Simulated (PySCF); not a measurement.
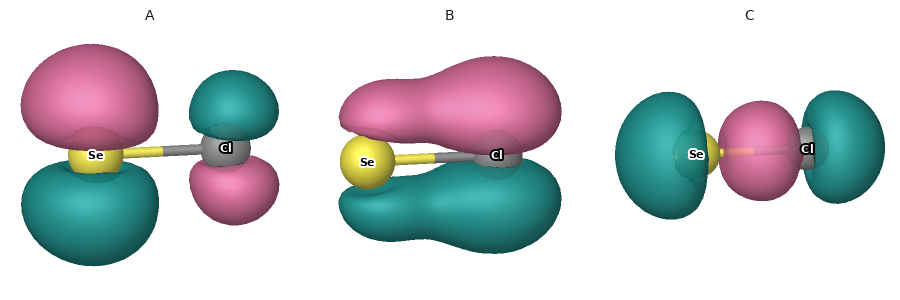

*SeCl (charge +1, triplet). Three frontier β-spin orbitals, each drawn at the value that holds 80 % of its norm (teal and pink are the two phases), in no order; of a degenerate pair one member is drawn.*

The calculation used PySCF 2.14.0, PBE0/6-31G(d,p), non-relativistic, at a bond length of 2.050 Å.

Question: Label each orbital by symmetry, say whether it is occupied, and order them by energy.

Answer: Orbital C: σ, occupied in this spin, −19.07 eV; shared between the atoms (Se 50 %, Cl 50 %).
Orbital B: π, occupied in this spin, −17.43 eV; mainly on Cl (80 %).
Orbital A: π, empty in this spin, −11.73 eV; mainly on Se (80 %).
